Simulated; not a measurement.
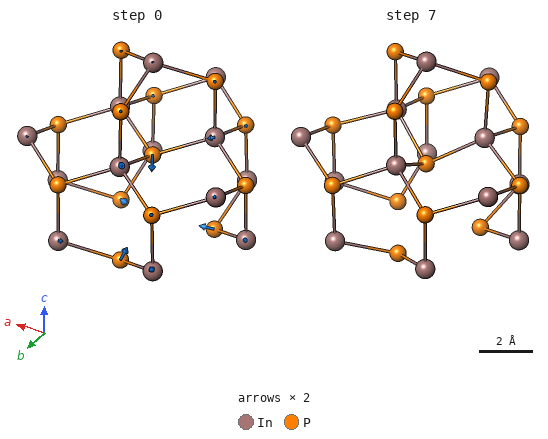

The structure of a defect cell of composition In47P48 (cell charge −1) before (left) and after (right) a relaxation, at one scale. The blue arrows give the displacements, magnified 2 times.

Style: ball-and-stick. Shown: the atoms within 5.8 Å of the atom that moves most (axes of the cell of the calculation (origin shifted)), from a free direction.

These are results of an electronic-structure code, DFT, PBEsol, PAW, plane waves, not measurements. Settings: plane-wave cutoff 420 eV; k-point mesh 1 × 1 × 1; mesh shifted by (0.25, 0.25, 0.25); collinear spin; atoms relaxed in a fixed cell; force threshold 0.03 eV/Å; at most 80 steps.

Summarise the run.

The energy falls by 0.990 eV per cell of the calculation in 7 geometry steps. Largest force component: 0.9 eV/Å at the start, 0.004 eV/Å at the end. A P atom moves most: 0.40 Å along −c. Largest moves by element: P 0.40 Å, In 0.22 Å. The cell doesn't change. Some distances before and after: In–P 2.496 → 2.582 Å, In–P 2.612 → 2.534 Å, In–P 2.509 → 2.570 Å, In–P 2.485 → 2.543 Å. Among the angles between lasting bonds that change: P–In–P 108.5° → 121.4°, In–P–In 111.4° → 99.9°, P–In–P 110.1° → 121.4°. The program noted that the starting moments weren't kept. The run may lie on a higher electronic state than the lowest, so the end point isn't shown to be the ground-state structure.

Limits of the set-up: the cell is charged, on a uniform background, and energies carry no finite-size correction.

Timing: the PBEsol relaxation behind this (95 atoms in its input) took 22 s on one NVIDIA GB200 GPU, with 8 threads of Arm Neoverse V2. The command was `dft run in.yaml --threads 8 --pin off --max-ram 118750MiB --runs-dir r --events-out ev --progress --plain --backend cuda --devices 0, --max-vram 170GiB`. The host was shared, so the time is rough. The program was a development build.
